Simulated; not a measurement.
**Single-point calculation of NaHf3**

- system: NaHf3 (8 atoms in the cell)
- method: DFT, PBE, plane waves, PAW, no spin polarisation

The structure was made by swapping elements on the sites of another compound; it need not be a known phase. Figures and captions count atoms from 1; the log counts them from 0 in places.

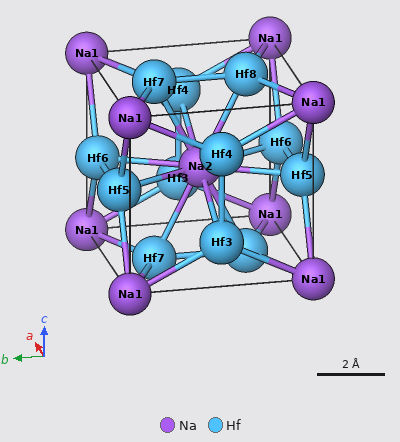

The structure as given in the input (ball-and-stick view of the cell of the calculation, seen at an oblique angle; atoms are numbered from 1 in the order of the input).

Input file:
```yaml
crystal:
  lattice:
    - [5.6881162808, 0.0, 0.0]
    - [0.0, 5.6881162808, 0.0]
    - [0.0, 0.0, 5.6881162808]
  atoms:
    - { symbol: Na, position: [0.0, 0.0, 0.0] }
    - { symbol: Na, position: [0.5, 0.5, 0.5] }
    - { symbol: Hf, position: [0.0, 0.5, 0.25] }
    - { symbol: Hf, position: [0.0, 0.5, 0.75] }
    - { symbol: Hf, position: [0.25, 0.0, 0.5] }
    - { symbol: Hf, position: [0.75, 0.0, 0.5] }
    - { symbol: Hf, position: [0.5, 0.75, 0.0] }
    - { symbol: Hf, position: [0.5, 0.25, 0.0] }
basis:
  ecutwfc: "300 eV"
kpoints:
  mp_grid: { grid: [8, 8, 8] }
hamiltonian:
  xc: pbe
scf:
  occupations: { method: gaussian, width: 0.1 }
output:
  forces: true
  eigenvalues: true
  stress: true
```

Hardware: 1 thread of Arm Neoverse V2, 24 GiB of memory available, shared host.

Run as:
```bash
dft run input.yaml --threads 1 --pin off --max-ram 2560MiB --backend cpu --events-out ev --progress --plain --runs-dir out
```

What the program printed:
```
Warning: basis.ecutwfc = 300 eV is below the records' recommended 420 eV, and the density's cutoff is lower with it unless basis.ecutrho_ratio is high enough to keep the records' density cutoff: compare with a run at a higher cutoff
Engine: dft, aarch64-unknown-linux-gnu
Pseudopotentials: kind: paw
Pseudopotential: Na, paw, valence charge 9, recommended cutoff 420 eV (normal), Na.paw
Pseudopotential: Hf, paw, valence charge 26, recommended cutoff 420 eV (normal), Hf.paw
Functional definition: PBE
  parameter kappa = 0.804
  parameter beta = 0.06672455060314922
  exchange = pbe_x(kappa = kappa, mu = beta*pi^2/3)
  correlation = pbe_c(beta = beta)
Crystal: 8 atoms, lattice volume = 184.037 Å³
Basis set: ecut = 300 eV, 2109 PW (Γ), exchange–correlation on 72×72×72 points (8 copies of the dense FFT grid, shifted against one another)
Bands: 105, of which v1, the nominal top of the filled ones, is band 87 counted from 1 (86 counted from 0)
Symmetry: 48 space group operations
Space group: Pm-3n (ITA 223), of the structure as read, at distance tolerance 5.7e-5 Å
k-points: 35 of 512
Non-local potential: Na, projectors of the file, l = 0: 3, l = 1: 2, l = 2: 1
Non-local potential: Hf, projectors of the file, l = 0: 3, l = 1: 2, l = 2: 2, l = 3: 3
PAW form: soft (Blöchl's): semilocal exchange-correlation on the pseudo side does not see the compensation charge
PAW one-centre angular grid: Na, 110 points (default); XC on 64 Gauss nodes
PAW one-centre angular grid: Hf, 590 points (default); XC on 64 Gauss nodes
Initial density: superposition of atomic densities (neutral atoms: chi_scale 0, normalization atom), corrected by the library's trained network
Initial wavefunctions: pseudopotential atomic-orbital guess
Functional: x = pbe(κ = 0.804, μ = 0.2195149727645171), c = pbe(β = 0.06672455060314922)
SCF iter   1: F=—  HF=-97294.843435 eV  |F-HF|=—  |Δ(HF+E_count)|=         —  Δρ=4.57e-3  dr2=3.09e-2  ethr=1.77e-3  ⟨swp⟩=3.3  Hψ=10100  notcnv=0
preconditioner: auto → Kerker (q_TF=auto, 2.703 Å⁻¹)  [metal: Δε(μ)=0.004 eV  Ē_g=17.620 eV  σ=0.100 eV  W_gap=0.02  n_scr=56 (ndim 8)  ℏωp=34.4 eV  f_vac=0.000  D(μ)=17.67/eV (n_scr^D=250)]
SCF iter   2: F=—  HF=-97294.759592 eV  |F-HF|=—  |Δ(HF+E_count)|=   8.38e-2  Δρ=3.25e-3  dr2=2.10e-2  ethr=1.77e-5  ⟨swp⟩=2.0  Hψ=7309  notcnv=0  defer=17
SCF iter   3: F=—  HF=-97294.756617 eV  |F-HF|=—  |Δ(HF+E_count)|=   2.97e-3  Δρ=1.74e-3  dr2=6.03e-3  ethr=1.21e-5  ⟨swp⟩=1.8  Hψ=3477  notcnv=0  defer=17
SCF iter   4: F=—  HF=-97294.754714 eV  |F-HF|=—  |Δ(HF+E_count)|=   1.90e-3  Δρ=2.99e-4  dr2=1.75e-4  ethr=3.47e-6  ⟨swp⟩=2.0  Hψ=3846  notcnv=0  defer=17
SCF iter   5: F=—  HF=-97294.754781 eV  |F-HF|=—  |Δ(HF+E_count)|=   6.71e-5  Δρ=1.18e-4  dr2=1.91e-5  ethr=1.00e-7  ⟨swp⟩=2.0  Hψ=6444  notcnv=0  defer=17
SCF iter   6: F=—  HF=-97294.754518 eV  |F-HF|=—  |Δ(HF+E_count)|=   2.63e-4  Δρ=3.63e-5  dr2=1.63e-6  ethr=1.10e-8  ⟨swp⟩=2.0  Hψ=6103  notcnv=0  defer=17
SCF iter   7: F=—  HF=-97294.754518 eV  |F-HF|=—  |Δ(HF+E_count)|=   1.39e-7  Δρ=1.13e-5  dr2=2.20e-7  ethr=9.34e-10  ⟨swp⟩=2.0  Hψ=5637  notcnv=0  defer=17
SCF iter   8: F=-97294.754518 eV  HF=-97294.754518 eV  |F-HF|=1.09e-8  |Δ(HF+E_count)|=   2.98e-9  Δρ=2.63e-6  dr2=2.02e-8  ethr=5.75e-11  ⟨swp⟩=6.9  Hψ=11911  notcnv=0
SCF 1 converged in 8 iterations: F = -97294.754518 eV  dr2 = 2.02e-8
  greatest PAW one-centre occupation: 1.003 electrons in one spin orbital (limit 2), on the Na atom at site 0 (counted from 0), in its partial waves of l = 1
SCF converged after 8 iterations
Free energy (F): -97294.754518 eV
Harris-Foulkes:  -97294.754518 eV  (|F-HF|=1.09e-8)
Internal energy: -97294.666891 eV  (E = F + TS)
E sigma→0 (E₀):  -97294.710704 eV
Entropy (-TS):   -0.087626 eV (-10.953 meV/atom)
Fermi energy:    15.186295 eV
--- Per-component energies (eV) ---
  E_band       = -755.240346
  E_kinetic    = 2787.512342
  E_local      = -36306.214271  (includes V_loc(G=0)·N_el)
  E_nonlocal   = -7190.126329
  E_hartree    = 16643.980819
  E_xc         = -1875.413909
  E_vxc        = -1692.994654  (∫ρ·V_xc dr)
  E_paw        = -42135.617026  (= ΣΔE_a)
  E_vpaw       = 8358.603455  (= ΣTr[D̂ρ^β])
  E_aug_tail   = -0.000425  (compensation charges beyond the density's cutoff)
  E_ewald      = -29218.788092
  E_smearing   = -0.087626  (= −TS)
  E_closure    = 0.000000  (closes the sum)
  Σ components = -97294.754518   (vs F -97294.754518, Δ=0.00e0)
--- Forces (eV/Å), atoms counted from 1 ---
  atom   1  Na     0.00000000    -0.00000000     0.00000000
  atom   2  Na     0.00000000    -0.00000000     0.00000000
  atom   3  Hf    -0.00000000     0.00000000    -0.00000000
  atom   4  Hf    -0.00000000     0.00000000     0.00000000
  atom   5  Hf    -0.00000000     0.00000000     0.00000000
  atom   6  Hf    -0.00000000    -0.00000000     0.00000000
  atom   7  Hf    -0.00000000    -0.00000000     0.00000000
  atom   8  Hf    -0.00000000    -0.00000000     0.00000000
  max |Σ_I F_I| component: 2.47e-17 eV/Å
--- Stress (GPa, compression-positive) ---
        0.080983       0.000000       0.000000
        0.000000       0.080983       0.000000
        0.000000       0.000000       0.080983
  P = ⅓ Tr σ = 0.0810 GPa (0.810 kbar)
--- Band table (eV; the first three rows and the last of 35) ---
  k-point 0: bands = ["-46.7864", "-46.7705", "-46.7705", "-46.6994", "-46.6994", "-46.6994", "-36.0627", "-36.0626", "-15.8743", "-15.8743", "-15.7885", "-15.5485", "-15.5485", "-15.5485", "-15.3491", "-15.3491", "-15.3491", "-15.3465", "-15.3465", "-15.3465", "-15.2903", "-15.2903", "-15.2903", "-14.7664", "-14.7664", "-14.7664", "-8.0151", "-8.0151", "-8.0151", "-8.0134", "-8.0134", "-8.0134", "2.9115", "2.9115", "2.9115", "2.9120", "2.9120", "2.9120", "2.9168", "2.9168", "2.9168", "2.9189", "2.9189", "2.9244", "2.9245", "2.9245", "2.9245", "2.9282", "2.9372", "2.9372", "2.9372", "2.9431", "2.9431", "2.9431", "2.9447", "2.9447", "2.9447", "2.9460", "2.9460", "2.9617", "2.9617", "2.9625", "2.9625", "2.9625", "2.9681", "3.0066", "3.0066", "3.0066", "3.0072", "3.0072", "3.0072", "3.0372", "3.0372", "3.0372", "8.8435", "12.4648", "12.4648", "13.5077", "13.5077", "13.5077", "13.5136", "14.2273", "14.2273", "14.2273", "14.3362", "14.5942", "14.5942", "14.5942", "14.9785", "15.3753", "15.3753", "15.3753", "15.8837", "15.8837", "18.6892", "18.6892", "18.8773", "18.8773", "18.8773", "19.7162", "19.7162", "20.0379", "20.0379", "20.0379", "20.2009"]
  k-point 1: bands = ["-46.7851", "-46.7709", "-46.7685", "-46.7023", "-46.6994", "-46.6994", "-36.0628", "-36.0627", "-15.8734", "-15.8549", "-15.7740", "-15.5476", "-15.5476", "-15.5397", "-15.3655", "-15.3655", "-15.3534", "-15.3469", "-15.3289", "-15.3289", "-15.2934", "-15.2934", "-15.2927", "-14.8109", "-14.7666", "-14.7666", "-8.0168", "-8.0168", "-8.0153", "-8.0153", "-8.0151", "-8.0151", "2.9100", "2.9100", "2.9107", "2.9107", "2.9118", "2.9118", "2.9148", "2.9162", "2.9162", "2.9189", "2.9201", "2.9229", "2.9238", "2.9238", "2.9238", "2.9290", "2.9350", "2.9369", "2.9369", "2.9388", "2.9410", "2.9410", "2.9440", "2.9440", "2.9443", "2.9446", "2.9451", "2.9592", "2.9602", "2.9603", "2.9605", "2.9605", "2.9678", "3.0018", "3.0018", "3.0048", "3.0048", "3.0063", "3.0066", "3.0279", "3.0359", "3.0359", "8.9449", "12.2522", "12.5577", "13.1174", "13.5221", "13.5221", "13.9664", "14.1685", "14.1685", "14.2764", "14.3036", "14.6440", "14.6469", "14.6469", "15.0044", "15.3749", "15.4872", "15.4872", "15.9232", "15.9539", "18.4740", "18.7433", "18.7809", "18.7809", "18.8958", "19.4779", "19.5638", "19.8966", "19.8966", "20.1164", "20.1164"]
  k-point 2: bands = ["-46.7823", "-46.7722", "-46.7619", "-46.7105", "-46.6994", "-46.6994", "-36.0629", "-36.0628", "-15.8701", "-15.8412", "-15.6875", "-15.5445", "-15.5445", "-15.5143", "-15.3781", "-15.3781", "-15.3726", "-15.3406", "-15.3135", "-15.3135", "-15.2995", "-15.2995", "-15.2991", "-14.9349", "-14.7666", "-14.7666", "-8.0178", "-8.0167", "-8.0154", "-8.0154", "-8.0150", "-8.0150", "2.9088", "2.9088", "2.9111", "2.9129", "2.9130", "2.9130", "2.9138", "2.9167", "2.9167", "2.9203", "2.9212", "2.9221", "2.9248", "2.9248", "2.9265", "2.9335", "2.9357", "2.9376", "2.9376", "2.9393", "2.9404", "2.9404", "2.9442", "2.9448", "2.9466", "2.9484", "2.9484", "2.9570", "2.9573", "2.9612", "2.9612", "2.9618", "2.9665", "2.9946", "2.9946", "3.0040", "3.0040", "3.0054", "3.0065", "3.0120", "3.0357", "3.0357", "9.2406", "11.6969", "12.7404", "12.8738", "13.5516", "13.5516", "14.0501", "14.0501", "14.3133", "14.3198", "14.6163", "14.6895", "14.8391", "14.8391", "15.0754", "15.3668", "15.6797", "15.6797", "15.9537", "16.1067", "18.0362", "18.5673", "18.5673", "18.6873", "18.8852", "19.1782", "19.2931", "19.5076", "19.5076", "20.0531", "20.0531"]
  k-point 34: bands = ["-46.7377", "-46.7377", "-46.7377", "-46.7377", "-46.7377", "-46.7377", "-36.0629", "-36.0629", "-15.5009", "-15.5009", "-15.4224", "-15.4224", "-15.4224", "-15.4224", "-15.4224", "-15.4224", "-15.3252", "-15.3252", "-15.3252", "-15.3252", "-15.2885", "-15.2885", "-15.2885", "-15.2885", "-15.2885", "-15.2885", "-8.0170", "-8.0170", "-8.0170", "-8.0170", "-8.0170", "-8.0170", "2.9126", "2.9126", "2.9149", "2.9149", "2.9149", "2.9149", "2.9149", "2.9149", "2.9179", "2.9179", "2.9179", "2.9179", "2.9437", "2.9437", "2.9437", "2.9437", "2.9437", "2.9437", "2.9546", "2.9546", "2.9546", "2.9546", "2.9546", "2.9546", "2.9673", "2.9673", "2.9697", "2.9697", "2.9697", "2.9697", "2.9701", "2.9701", "2.9701", "2.9701", "2.9701", "2.9701", "2.9715", "2.9715", "2.9715", "2.9715", "2.9715", "2.9715", "12.5030", "12.5030", "12.5030", "12.5030", "12.5030", "12.5030", "13.3976", "13.3976", "15.2050", "15.2050", "15.2050", "15.2050", "15.2050", "15.2050", "16.2845", "16.2845", "16.2845", "16.2845", "16.3303", "16.3303", "16.3303", "16.3303", "16.3303", "16.3303", "18.9345", "18.9345", "18.9345", "18.9345", "18.9345", "18.9345", "19.8482"]
```

Key numbers:

| quantity | value |
| --- | --- |
| outcome | converged |
| space group (tolerance 0.01 Å) | Pm-3n (223) |
| electrons treated | 174 |
| free energy | −97294.7545 eV |
| Fermi energy | 15.186 eV |
| gap on the k-point mesh | none (metallic) |
| pressure | 0.08 GPa |
| largest force (length of the vector) | under 0.001 eV/Å |
| wall time | 22 s |
| peak memory | 0.57 GiB |

Settings chosen away from the usual ones: basis.ecutwfc set to 300 eV (from 420). These settings are looser than, or depart from, a standard set-up, so the numbers are not reference values for this system. The program warns: the cutoff is below the recommended one. Spin–orbit coupling is left out, which matters for Hf.
